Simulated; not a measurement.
## PbO (model cell, started as CsCl type), mode at q = (0, -0.5, -0.5) of 205.8i cm⁻¹, pattern of space group no. 51: energy from the parent against largest atomic shift, fitted and tested on a withheld row

System: PbO (model cell, started as CsCl type), mode at q = (0, -0.5, -0.5) of 205.8i cm⁻¹, pattern of space group no. 51, 2 Pb and 2 O in the cell. Cell as run: a = 3.124, b = 4.418, c = 4.418 Å, angles 90.0, 90.0, 90.0°, 4 atoms. From the study “PbO (model cell, started as CsCl type): a soft mode frozen in”.

Method: DFT LDA, scalar-relativistic, plane waves, PAW. Settings shared by all rows: cutoff 420 eV. Each path keeps the symmetry of its pattern, so a lower phase may lie along a pattern not tried. Spin-orbit coupling is left out, which can matter for the heavy elements here. The starting cell was built on a prototype and not taken from a measurement, so the phase need not exist.

Computed values, one withheld:

```tsv
largest atomic shift (Å)	energy from the parent (meV/atom)
0	0.00
0.04	?
0.08	-3.13
0.14	-7.93
0.22	-13.56
0.32	-11.78
0.45	21.26
```

What energy from the parent should the row at largest atomic shift = 0.04 Å hold? Fit a suitable law to the other rows.

**Law.** Measured from the parent, where it is zero, the energy is expanded in even powers of the amplitude, as for a mode whose two signs are alike. In symbols, E = c2 u² + c4 u⁴ + c6 u⁶, with energy from the parent in meV/atom.

**Fit.** Least squares on 5 rows gives c2 = -470.734, c4 = 4132.72 and c6 = -6369.37.

```tsv
largest atomic shift (Å)	computed	fit	computed − fit
0.08	-3.13	-2.845	-0.285
0.14	-7.93	-7.687	-0.243
0.22	-13.56	-13.825	0.265
0.32	-11.78	-11.708	-0.072
0.45	21.26	21.254	0.006
```

The quadratic term is negative, so the parent is unstable along this mode; the fit's minimum lies at u = 0.26 Å, 14.9 meV/atom down.

**Prediction.** At largest atomic shift = 0.04 Å the law predicts -0.743 meV/atom. The computed value is -0.84 meV/atom, 0.097 below the prediction. The row lies between zero, where the law vanishes, and the first fitted row, so this is an interpolation. The miss is smaller than the rms residual of the fit, 0.208.

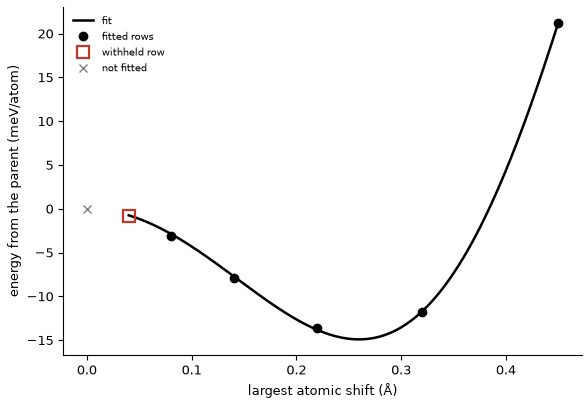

The rows, the fitted law and the withheld row.

Wall times in the study that this comes from, which may hold more runs than are used here (LDA, PbO, cutoff 420 eV), all on 4 threads of Arm Neoverse V2, shared host:

| run | atoms | k-mesh | q-mesh | runs | wall time |
| --- | --- | --- | --- | --- | --- |
| SCF | 2 | 6×6×6 | – | 1 | 0.34 s |
| cell relaxation | 2 | 8×8×8 | – | 2 | 2.4 to 5.4 s each |
| cell relaxation | 2 | 10×10×10 | – | 1 | 1 s |
| cell relaxation | 2 | 12×12×12 | – | 4 | 2.3 s to 1.8 min each |
| DFPT phonons | 2 | 12×12×12 | – | 1 | 5.2 s |
| DFPT phonons | 2 | 12×12×12 | 4×4×4 | 1 | 2.4 min |
| SCF | 2 | 12×12×12 | – | 25 | 0.6 to 2.6 s each |
| DFPT phonons and Raman tensors | 2 | 8×8×8 | – | 1 | 2.9 min |
| cell relaxation | 2 | 9×9×9 | – | 1 | 3.5 s |
| DFPT phonons and Raman tensors | 2 | 9×9×9 | – | 1 | 89 s |
| cell relaxation | 2 | 15×15×14 | – | 1 | 9.6 s |
| DFPT phonons | 2 | 15×15×14 | – | 1 | 24 s |
| SCF | 4 | 10×8×8 | – | 7 | 1.5 to 2.4 s each |

[Logs are printed without paths, hosts, clocks, repeated set-up lines and the standing remarks that a program may print on its own settings, such as how far it seeks lower states.]

[Hosts, paths, dates, database ids (printed as entryN), source tags and the programs' standing remarks are cut or masked in the printed files.]
